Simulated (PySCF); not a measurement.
**CH9AsSSi2: density, localisation and related maps**

Input

```
{"job": {"kind": "uv", "xc": "wB97X-D", "basis": "def2-SVPD", "nstates": 8, "ntriplets": 3}, "charge": 0, "multiplicity": 1}
C     -2.532936    -0.297709     0.145366
S     -1.403466     0.447397     1.350630
Si     0.313157     0.781150     0.067302
Si     1.144998    -1.230173    -0.799882
As     1.781275     2.141619     1.281085
H     -3.489255    -0.423228     0.642656
H     -2.642919     0.364705    -0.708157
H     -2.146803    -1.262943    -0.169402
H     -0.273570     1.605238    -1.014200
H      0.202978    -1.954597    -1.660902
H      1.549701    -2.160966     0.258992
H      2.328842    -0.923349    -1.608240
H      2.808110     1.954869     0.195027
H      2.359210     0.957513     1.997559
```

Run with:

```sh
OMP_NUM_THREADS=1 python probes_run.py task.json out
```

Geometry: GFN2-xTB.

Theory: PySCF 2.14.0, wB97X-D/def2-SVPD, SCF density, gas phase.

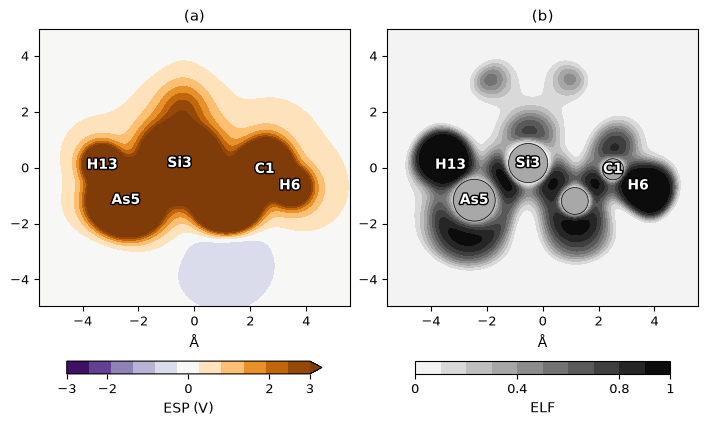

Figure 1. (a) electrostatic potential; (b) ELF on the plane of atoms Si3, As5 and H13. Grey discs cover the atomic cores in the ELF map.

> What does the map show?

- The plane passes through C, Si, As and H nuclei.
- Si–As (2.34 Å): the ELF peaks at about 0.95 between the atoms: localised, covalent bonding.
- C–H (1.09 Å): the ELF climbs to about 1 towards the hydrogen, as it does in any bond to H: a covalent bond by its length.
- As–H (1.51 Å): the ELF climbs to about 1 towards the hydrogen.
- The ELF also peaks beside As5 and S2, away from the bonds: lone-pair regions.
- In this plane, outside the dense part of the molecule, the potential is most negative (−0.8 V) near S2, which lies off the plane.

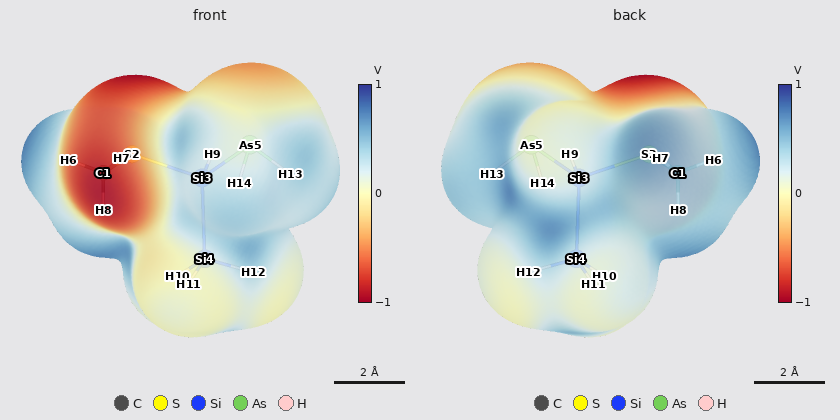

Figure 2. The molecular electrostatic potential painted on the density surface at 0.001 e/bohr³, seen from the front and from behind; red is negative and blue positive.

> Describe the electrostatic potential map.

The most negative region (about −0.9 V, or −21 kcal/mol for a unit charge) lies over S2, the most positive (about +0.7 V, or +16 kcal/mol for a unit charge) over the H and Si atoms.

> What dipole moment does the calculation give?

Its dipole moment is 1.50 D.

Time and hardware: the TDDFT wB97X-D/def2-SVPD run behind this (14 atoms in its input) took 2 min of wall time on one thread of Intel Xeon at 2.5 GHz, with a peak memory of 0.92 GiB. The host was shared, so the time is rough.
